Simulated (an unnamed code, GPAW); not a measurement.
**Geometry or basis: what sets the conductance of propane-1,3-diamine between two Au chains**

How well does propane-1,3-diamine between two Au chains conduct once its atoms have relaxed, and how much do cheaper levels lose?

Method: unnamed-code plane waves; relaxation of the junction with the lead ends held; PAW set soft_1, in the first sound run; inputs show where later runs differ, in GPAW 26.7.0 and the unnamed code.

## 1. Set-up

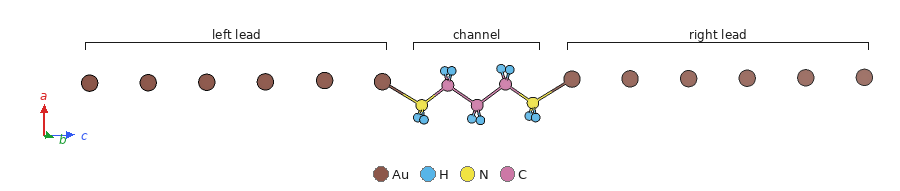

The cell as given, from the side, with the c axis across the page (gold brown, hydrogen blue, nitrogen yellow, carbon pink).

The cell holds 27 atoms: 12 Au, 10 H, 2 N and 3 C. Cell: a = 9.949 Å, b = 9.000 Å, c = 36.994 Å, α = 90.0°, β = 90.0°, γ = 90.0°. Regions: left lead, 6 atoms (6 Au); channel, 15 atoms (10 H, 2 N and 3 C); right lead, 6 atoms (6 Au). Vacuum lies along a and b. The structure is stacked along c, and the current runs across the ab planes.

## 2. Relaxing the atoms

Transmission follows bond lengths closely, so the atoms between the held lead ends are relaxed first, from a slightly shaken start that lets symmetry break.

The input, input.yaml:

```yaml
crystal:
  lattice:
    - [9.9493827941, 0.0, 0.0]
    - [0.0, 9.0, 0.0]
    - [0.0, 0.0, 36.9935562245]
  atoms:
    - { symbol: Au, position: [0.5, 0.5, 0.0351412552] }
    - { symbol: Au, position: [0.5, 0.5, 0.1054237656] }
    - { symbol: Au, position: [0.5, 0.5, 0.175706276] }
    - { symbol: Au, position: [0.5, 0.5, 0.2459887864] }
    - { symbol: Au, position: [0.5037824907, 0.5025896734, 0.3170537691] }
    - { symbol: Au, position: [0.4967369482, 0.5028900579, 0.3864174369] }
    - { symbol: H, position: [0.3349334844, 0.4132702995, 0.4329368439] }
    - { symbol: H, position: [0.3316465114, 0.5888985328, 0.4323205524] }
    - { symbol: "N", position: [0.3916271089, 0.4995143001, 0.4336461736] }
    - { symbol: H, position: [0.5381597129, 0.4020190067, 0.4658443411] }
    - { symbol: H, position: [0.5452007694, 0.5937948629, 0.4653852716] }
    - { symbol: C, position: [0.4788717119, 0.5014427486, 0.4649388734] }
    - { symbol: H, position: [0.3278098401, 0.4051896388, 0.498144814] }
    - { symbol: H, position: [0.3273286632, 0.5930260666, 0.4998617528] }
    - { symbol: C, position: [0.3901448802, 0.5042446392, 0.5000463076] }
    - { symbol: C, position: [0.4818312331, 0.4965101269, 0.5343906064] }
    - { symbol: H, position: [0.5489675401, 0.5956707959, 0.5349025376] }
    - { symbol: H, position: [0.546130275, 0.4017549761, 0.5333477194] }
    - { symbol: "N", position: [0.3980283737, 0.49909867, 0.5671650229] }
    - { symbol: H, position: [0.3378536339, 0.5955789276, 0.5660304614] }
    - { symbol: H, position: [0.3381134822, 0.4118714434, 0.5667701161] }
    - { symbol: Au, position: [0.5018447153, 0.5004389767, 0.6139905895] }
    - { symbol: Au, position: [0.5011819842, 0.4981245899, 0.6838153243] }
    - { symbol: Au, position: [0.5, 0.5, 0.7540112136] }
    - { symbol: Au, position: [0.5, 0.5, 0.824293724] }
    - { symbol: Au, position: [0.5, 0.5, 0.8945762344] }
    - { symbol: Au, position: [0.5, 0.5, 0.9648587448] }
kpoints:
  mp_grid: { grid: [1, 1, 2] }
hamiltonian:
  xc: pbe
  pseudopotentials: { kind: paw, paw: { folder: soft_1 } }
scf:
  occupations: { method: fermi_dirac, width: 0.1 }
relax:
  f_tol: 0.03
  max_steps: 80
  constraints: [{ sites: [0, 1, 2, 3, 23, 24, 25, 26] }]
```

Command:

```console
$ dft run input.yaml --threads 4 --pin off --max-ram 8192MiB --backend cpu --events-out ev --progress --plain --runs-dir out
```

Numbers of over 12 decimals in the logs are rounded to 6 here.

The program printed:

```text
Engine: dft, x86_64-unknown-linux-gnu
Pseudopotentials: kind: paw
Pseudopotential: Au, paw, valence charge 19, recommended cutoff 420 eV (normal), soft_1/Au.paw
Pseudopotential: H, paw, valence charge 1, recommended cutoff 420 eV (normal), soft_1/H.paw
Pseudopotential: N, paw, valence charge 5, recommended cutoff 420 eV (normal), soft_1/N.paw
Pseudopotential: C, paw, valence charge 4, recommended cutoff 420 eV (normal), soft_1/C.paw
Functional definition: PBE
  parameter kappa = 0.804
  parameter beta = 0.066725
  exchange = pbe_x(kappa = kappa, mu = beta*pi^2/3)
  correlation = pbe_c(beta = beta)
Crystal: 27 atoms, lattice volume = 3312.567 Å³
Basis set: ecut = 420 eV, 64757 PW (Γ), exchange–correlation on 144×128×500 points (8 copies of the dense FFT grid, shifted against one another)
Bands: 157, of which v1, the nominal top of the filled ones, is band 130 counted from 1 (129 counted from 0)
Symmetry: 1 space group operations
Space group: P1 (ITA 1), of the structure as read, at distance tolerance 1.5e-4 Å
k-points: 2
Non-local potential: Au, projectors of the file, l = 0: 3, l = 1: 2, l = 2: 2, l = 3: 1
Non-local potential: H, projectors of the file, l = 0: 2, l = 1: 1
Non-local potential: N, projectors of the file, l = 0: 2, l = 1: 2, l = 2: 1
Non-local potential: C, projectors of the file, l = 0: 2, l = 1: 2, l = 2: 1
PAW form: soft (Blöchl's): semilocal exchange-correlation on the pseudo side does not see the compensation charge
PAW one-centre angular grid: Au, 590 points (default); XC on 64 Gauss nodes
PAW one-centre angular grid: H, 110 points (default); XC on 64 Gauss nodes
PAW one-centre angular grid: N, 110 points (default); XC on 64 Gauss nodes
PAW one-centre angular grid: C, 110 points (default); XC on 64 Gauss nodes
Initial density: superposition of atomic densities (neutral atoms: chi_scale 0, normalization atom)
Initial wavefunctions: pseudopotential atomic-orbital guess
Functional: x = pbe(κ = 0.804, μ = 0.219515), c = pbe(β = 0.066725)
SCF iter   1: F=—  HF=-159487.994003 eV  |F-HF|=—  |Δ(HF+E_count)|=         —  Δρ=2.84e-2  dr2=2.89e1  ethr=3.10e-3  ⟨swp⟩=8.0  Hψ=1358  notcnv=0  defer=14
preconditioner: auto → LDOS  [insulator: Δε(μ)=0.546 eV  Ē_g=7.029 eV  σ=0.100 eV  W_gap=0.60  n_scr=316 (ndim 8)  ℏωp=8.1 eV  f_vac=0.784  D(μ)=15.15/eV (n_scr^D=38)  ε∞_Penn≈2.3  β→1.0]
SCF iter   2: F=—  HF=-159483.373178 eV  |F-HF|=—  |Δ(HF+E_count)|=    4.62e0  Δρ=2.12e-2  dr2=1.64e1  ethr=3.10e-3  ⟨swp⟩=5.0  Hψ=982  notcnv=0  defer=34
SCF iter   3: F=—  HF=-159479.023375 eV  |F-HF|=—  |Δ(HF+E_count)|=    4.35e0  Δρ=3.35e-3  dr2=4.81e-1  ethr=3.10e-3  ⟨swp⟩=5.0  Hψ=760  notcnv=0  defer=24
SCF iter   4: F=—  HF=-159478.956799 eV  |F-HF|=—  |Δ(HF+E_count)|=   6.66e-2  Δρ=1.51e-3  dr2=1.01e-1  ethr=1.85e-4  ⟨swp⟩=3.5  Hψ=811  notcnv=0  defer=29
SCF iter   5: F=—  HF=-159478.938402 eV  |F-HF|=—  |Δ(HF+E_count)|=   1.84e-2  Δρ=4.09e-4  dr2=7.62e-3  ethr=3.88e-5  ⟨swp⟩=2.0  Hψ=523  notcnv=0  defer=29
SCF iter   6: F=—  HF=-159478.942377 eV  |F-HF|=—  |Δ(HF+E_count)|=   3.98e-3  Δρ=1.70e-4  dr2=1.77e-3  ethr=2.93e-6  ⟨swp⟩=2.0  Hψ=487  notcnv=0  defer=29
SCF iter   7: F=—  HF=-159478.942770 eV  |F-HF|=—  |Δ(HF+E_count)|=   3.93e-4  Δρ=6.36e-5  dr2=2.72e-4  ethr=6.79e-7  ⟨swp⟩=2.0  Hψ=493  notcnv=0  defer=29
SCF iter   8: F=—  HF=-159478.942791 eV  |F-HF|=—  |Δ(HF+E_count)|=   2.14e-5  Δρ=2.84e-5  dr2=6.42e-5  ethr=1.05e-7  ⟨swp⟩=2.5  Hψ=436  notcnv=0  defer=29
SCF iter   9: F=—  HF=-159478.942806 eV  |F-HF|=—  |Δ(HF+E_count)|=   1.44e-5  Δρ=1.61e-5  dr2=2.33e-5  ethr=8.65e-9  ⟨swp⟩=4.0  Hψ=965  notcnv=0
SCF iter  10: F=-159478.942809 eV  HF=-159478.942811 eV  |F-HF|=2.12e-6  |Δ(HF+E_count)|=   5.70e-6  Δρ=8.39e-6  dr2=5.10e-6  ethr=8.65e-9  ⟨swp⟩=4.0  Hψ=920  notcnv=0
SCF 1 converged in 10 iterations: F = -159478.942809 eV  dr2 = 5.10e-6
  greatest PAW one-centre occupation: 1.000 electrons in one spin orbital (limit 2), on the Au atom at site 22 (counted from 0), in its partial waves of l = 0
relax step   1: F+E_penalty+E_count = -159478.94280912 eV  Δ(F+E_penalty+E_count) = +0.000e0 eV  max|allowed force component| = 3.466e0 eV/Å  Δτ_max = 0.0000 Å  (10 SCF iters, dr2 threshold 2.25e-5 eV, accepted)
Initial density: handed on by an earlier stage of this run
Initial wavefunctions: those handed on with the density
iter 1 solved again at ethr=1.40e-4 eV; its pass at ethr=3.10e-3 eV (dr2=3.65e-1 eV) is discarded
SCF iter   1: F=—  HF=-159479.733132 eV  |F-HF|=—  |Δ(HF+E_count)|=         —  Δρ=3.94e-3  dr2=4.75e-1  ethr=1.40e-4  ⟨swp⟩=2.0  Hψ=1089  notcnv=0  defer=29
eigensolver tolerance schedule calibrated: the retry pair's looser diagonalisation under-reported the residual by θ = 0.23 (0.17/decade); ethr = c·dr2/N_el runs at the constant in force after the calibration composes with the one it found (an armed cap, an earlier calibration), c = 3.4e-2
preconditioner: auto → LDOS  [metal: Δε(μ)=0.033 eV  Ē_g=6.685 eV  σ=0.100 eV  W_gap=0.08  n_scr=316 (ndim 8)  ℏωp=8.2 eV  f_vac=0.796  D(μ)=13.76/eV (n_scr^D=38)  β→1.0]
SCF iter   2: F=—  HF=-159479.707032 eV  |F-HF|=—  |Δ(HF+E_count)|=   2.61e-2  Δρ=2.06e-3  dr2=1.89e-1  ethr=6.15e-5  ⟨swp⟩=3.5  Hψ=750  notcnv=0  defer=29
SCF iter   3: F=—  HF=-159479.656320 eV  |F-HF|=—  |Δ(HF+E_count)|=   5.07e-2  Δρ=6.19e-4  dr2=2.63e-2  ethr=2.45e-5  ⟨swp⟩=3.0  Hψ=683  notcnv=0  defer=29
SCF iter   4: F=—  HF=-159479.651419 eV  |F-HF|=—  |Δ(HF+E_count)|=   4.90e-3  Δρ=1.70e-4  dr2=2.57e-3  ethr=3.41e-6  ⟨swp⟩=3.0  Hψ=536  notcnv=0  defer=29
SCF iter   5: F=—  HF=-159479.651548 eV  |F-HF|=—  |Δ(HF+E_count)|=   1.30e-4  Δρ=7.73e-5  dr2=6.93e-4  ethr=3.34e-7  ⟨swp⟩=2.0  Hψ=508  notcnv=0  defer=29
SCF iter   6: F=—  HF=-159479.651639 eV  |F-HF|=—  |Δ(HF+E_count)|=   9.10e-5  Δρ=4.54e-5  dr2=2.19e-4  ethr=8.99e-8  ⟨swp⟩=2.0  Hψ=433  notcnv=0  defer=29
SCF iter   7: F=-159479.651626 eV  HF=-159479.651646 eV  |F-HF|=2.01e-5  |Δ(HF+E_count)|=   6.33e-6  Δρ=2.05e-5  dr2=4.48e-5  ethr=1.30e-8  ⟨swp⟩=3.0  Hψ=1081  notcnv=0
SCF 2 converged in 7 iterations: F = -159479.651626 eV  dr2 = 4.48e-5
  greatest PAW one-centre occupation: 1.000 electrons in one spin orbital (limit 2), on the Au atom at site 2 (counted from 0), in its partial waves of l = 0
relax step   2: F+E_penalty+E_count = -159479.65162557 eV  Δ(F+E_penalty+E_count) = -7.088e-1 eV  max|allowed force component| = 1.119e0 eV/Å  Δτ_max = 0.1975 Å  (7 SCF iters, dr2 threshold 1.00e-4 eV, accepted)
SCF iter   1: F=—  HF=-159479.957777 eV  |F-HF|=—  |Δ(HF+E_count)|=         —  Δρ=3.24e-3  dr2=2.39e-1  ethr=1.49e-3  ⟨swp⟩=5.0  Hψ=699  notcnv=0  defer=26
[...]
relax step   5: F+E_penalty+E_count = -159480.33510104 eV  Δ(F+E_penalty+E_count) = -2.291e-1 eV  max|allowed force component| = 5.968e-1 eV/Å  Δτ_max = 0.1962 Å  (6 SCF iters, dr2 threshold 1.00e-4 eV, accepted)
relax step   6: F+E_penalty+E_count = -159480.49595724 eV  Δ(F+E_penalty+E_count) = -1.609e-1 eV  max|allowed force component| = 4.817e-1 eV/Å  Δτ_max = 0.1935 Å  (5 SCF iters, dr2 threshold 1.00e-4 eV, accepted)
relax step   7: F+E_penalty+E_count = -159480.59021153 eV  Δ(F+E_penalty+E_count) = -9.425e-2 eV  max|allowed force component| = 3.061e-1 eV/Å  Δτ_max = 0.1949 Å  (5 SCF iters, dr2 threshold 1.00e-4 eV, accepted)
relax step   8: F+E_penalty+E_count = -159480.63326744 eV  Δ(F+E_penalty+E_count) = -4.306e-2 eV  max|allowed force component| = 8.200e-2 eV/Å  Δτ_max = 0.2000 Å  (6 SCF iters, dr2 threshold 3.78e-5 eV, accepted)
relax step   9: F+E_penalty+E_count = -159480.62733357 eV  Δ(F+E_penalty+E_count) = +5.934e-3 eV  max|allowed force component| = 4.693e-1 eV/Å  Δτ_max = 0.1652 Å  (9 SCF iters, rejected (line search))
relax step  10: F+E_penalty+E_count = -159480.64141619 eV  Δ(F+E_penalty+E_count) = -8.149e-3 eV  max|allowed force component| = 4.510e-2 eV/Å  Δτ_max = 0.0795 Å  (8 SCF iters, accepted)
relax step  11: F+E_penalty+E_count = -159480.64550742 eV  Δ(F+E_penalty+E_count) = -4.091e-3 eV  max|allowed force component| = 4.950e-2 eV/Å  Δτ_max = 0.0733 Å  (9 SCF iters, accepted)
relax step  12: F+E_penalty+E_count = -159480.65018161 eV  Δ(F+E_penalty+E_count) = -4.674e-3 eV  max|allowed force component| = 3.594e-2 eV/Å  Δτ_max = 0.1142 Å  (8 SCF iters, accepted)
relax step  13: F+E_penalty+E_count = -159480.65493867 eV  Δ(F+E_penalty+E_count) = -4.757e-3 eV  max|allowed force component| = 7.461e-2 eV/Å  Δτ_max = 0.1955 Å  (10 SCF iters, accepted)
relax step  14: F+E_penalty+E_count = -159480.65948207 eV  Δ(F+E_penalty+E_count) = -4.543e-3 eV  max|allowed force component| = 8.116e-2 eV/Å  Δτ_max = 0.1424 Å  (7 SCF iters, dr2 threshold 2.93e-6 eV, accepted)
relax step  15: F+E_penalty+E_count = -159480.66165627 eV  Δ(F+E_penalty+E_count) = -2.174e-3 eV  max|allowed force component| = 5.901e-2 eV/Å  Δτ_max = 0.0852 Å  (6 SCF iters, dr2 threshold 6.59e-6 eV, accepted)
relax step  16: F+E_penalty+E_count = -159480.66252566 eV  Δ(F+E_penalty+E_count) = -8.694e-4 eV  max|allowed force component| = 4.925e-2 eV/Å  Δτ_max = 0.0638 Å  (7 SCF iters, dr2 threshold 1.84e-6 eV, accepted)
relax step  17: F+E_penalty+E_count = -159480.66328217 eV  Δ(F+E_penalty+E_count) = -7.565e-4 eV  max|allowed force component| = 2.638e-2 eV/Å  Δτ_max = 0.0167 Å  (6 SCF iters, dr2 threshold 1.28e-6 eV, accepted)
iter 1 solved again at ethr=9.38e-11 eV; its pass at ethr=3.10e-3 eV (dr2=2.44e-7 eV) is discarded
SCF iter   1: F=—  HF=-159480.663272 eV  |F-HF|=—  |Δ(HF+E_count)|=         —  Δρ=1.65e-6  dr2=2.43e-7  ethr=9.38e-11  ⟨swp⟩=1.5  Hψ=741  notcnv=0  defer=30
preconditioner: auto → LDOS  [insulator: Δε(μ)=0.274 eV  Ē_g=6.608 eV  σ=0.100 eV  W_gap=0.55  n_scr=316 (ndim 8)  ℏωp=8.2 eV  f_vac=0.794  D(μ)=10.23/eV (n_scr^D=24)  ε∞_Penn≈2.5  β→1.0]
SCF iter   2: F=-159480.663282 eV  HF=-159480.663282 eV  |F-HF|=4.18e-8  |Δ(HF+E_count)|=   1.06e-5  Δρ=8.94e-7  dr2=6.71e-8  ethr=3.85e-11  ⟨swp⟩=3.0  Hψ=1053  notcnv=0
SCF 18 converged in 2 iterations: F = -159480.663282 eV  dr2 = 6.71e-8
relax step  18: F+E_penalty+E_count = -159480.66328231 eV  Δ(F+E_penalty+E_count) = -1.364e-7 eV  max|allowed force component| = 2.638e-2 eV/Å  Δτ_max = 0.0000 Å  (2 SCF iters, accepted)
SCF converged after 2 iterations
Free energy (F): -159480.663282 eV
Harris-Foulkes:  -159480.663282 eV  (|F-HF|=4.18e-8)
Internal energy: -159480.302758 eV  (E = F + TS)
E sigma→0 (E₀):  -159480.483020 eV
Entropy (-TS):   -0.360524 eV (-13.353 meV/atom)
Fermi energy:    -3.598339 eV
--- Per-component energies (eV) ---
  E_band       = -7901.775088
  E_kinetic    = 7609.240578
  E_local      = -84450.569316  (includes V_loc(G=0)·N_el)
  E_nonlocal   = 1327.082776
  E_hartree    = 38005.611917
  E_xc         = -2909.043412
  E_vxc        = -3540.907671  (∫ρ·V_xc dr)
  E_paw        = -117357.421645  (= ΣΔE_a)
  E_vpaw       = -4857.863180  (= ΣTr[D̂ρ^β])
  E_aug_tail   = 0.010664  (compensation charges beyond the density's cutoff)
  E_ewald      = -1705.214321
  E_smearing   = -0.360524  (= −TS)
  E_closure    = -0.000000  (closes the sum)
  Σ components = -159480.663282   (vs F -159480.663282, Δ=0.00e0)
--- Forces (eV/Å), atoms counted from 1 ---
  atom   1  Au    -0.01326350     0.00069777     0.04074422
  atom   2  Au     0.00917985     0.00024662    -0.11625480
  atom   3  Au     0.09085136     0.00075138     0.26733146
  atom   4  Au    -0.08547008    -0.00211326     0.05322061
  atom   5  Au     0.00563518    -0.00266286    -0.02278957
  atom   6  Au    -0.01320189    -0.00257287     0.02638486
  atom   7  H      0.01306652     0.01284243    -0.00254541
  atom   8  H      0.00617233    -0.00998453    -0.00201250
  atom   9  N     -0.01463178     0.00234295    -0.01139104
  atom  10  H     -0.00863981     0.00398226     0.00381329
  atom  11  H     -0.00602359    -0.00845138     0.00138390
  atom  12  C      0.01913981    -0.00037291     0.01065253
  atom  13  H      0.00563377     0.00565986     0.00136773
  atom  14  H      0.00579766    -0.00604988    -0.00262219
  atom  15  C     -0.01939564     0.00018834    -0.00260113
  atom  16  C      0.02111597    -0.00084920    -0.00459320
  atom  17  H     -0.01190577    -0.00350736    -0.00386333
  atom  18  H     -0.00604623     0.01213431    -0.00341662
  atom  19  N     -0.00836078     0.00531093     0.00101357
  atom  20  H      0.01103206    -0.00935116     0.00238576
  atom  21  H      0.00046484     0.00309326     0.00145466
  atom  22  Au     0.00019382    -0.00298250     0.00478289
  atom  23  Au     0.00333243     0.00416824    -0.01004457
  atom  24  Au    -0.08810649     0.02129065    -0.04083522
  atom  25  Au     0.08765439    -0.02590462    -0.26716814
  atom  26  Au     0.00891842    -0.00050075     0.11632214
  atom  27  Au    -0.01307567     0.00260208    -0.04070794
  max |Σ_I F_I| component: 6.72e-5 eV/Å
--- Relaxed structure (18 steps of the walk, 17 accepted, 0 SCFs on fresh bases) ---
  F+E_penalty+E_count = -159480.66328231 eV   max|allowed force component| = 2.638e-2 eV/Å
  atoms:
    - { symbol: Au, position: [0.5, 0.5, 0.0351412552] }
    - { symbol: Au, position: [0.5, 0.5, 0.105424] }
    - { symbol: Au, position: [0.5, 0.5, 0.175706276] }
    - { symbol: Au, position: [0.5, 0.5, 0.2459887864] }
    - { symbol: Au, position: [0.611947, 0.502190, 0.310508] }
    - { symbol: Au, position: [0.528280, 0.499855, 0.375576] }
    - { symbol: H, position: [0.381099, 0.412288, 0.431288] }
    - { symbol: H, position: [0.389142, 0.593980, 0.431994] }
    - { symbol: N, position: [0.446933, 0.499797, 0.431688] }
    - { symbol: H, position: [0.591529, 0.391451, 0.463391] }
    - { symbol: H, position: [0.601001, 0.587220, 0.463986] }
    - { symbol: C, position: [0.530788, 0.493140, 0.464962] }
    - { symbol: H, position: [0.374928, 0.403527, 0.499530] }
    - { symbol: H, position: [0.386975, 0.599436, 0.500480] }
    - { symbol: C, position: [0.447251, 0.496495, 0.500031] }
    - { symbol: C, position: [0.530007, 0.487394, 0.535167] }
    - { symbol: H, position: [0.602781, 0.578922, 0.536765] }
    - { symbol: H, position: [0.587875, 0.383557, 0.536257] }
    - { symbol: N, position: [0.445669, 0.493738, 0.568365] }
    - { symbol: H, position: [0.390927, 0.590135, 0.568607] }
    - { symbol: H, position: [0.377085, 0.408896, 0.568079] }
    - { symbol: Au, position: [0.525708, 0.482280, 0.624465] }
    - { symbol: Au, position: [0.607620, 0.464356, 0.689621] }
    - { symbol: Au, position: [0.5, 0.5, 0.7540112136] }
    - { symbol: Au, position: [0.5, 0.5, 0.824293724] }
    - { symbol: Au, position: [0.5, 0.5, 0.8945762344] }
    - { symbol: Au, position: [0.5, 0.5, 0.964859] }
```

It took 3.1 min on 4 threads of Intel Xeon Platinum 8375C at 2.90GHz (Ice Lake), shared host; peak memory 4.8 GiB; 12 min of CPU time.

(Continued in part 2 of 4.)

[Logs are printed without paths, hosts, clocks, repeated set-up lines and the standing remarks that a program may print on its own settings, such as how far it seeks lower states.]

[Hosts, paths, dates, database ids (printed as entryN), source tags and the programs' standing remarks are cut or masked in the printed files.]
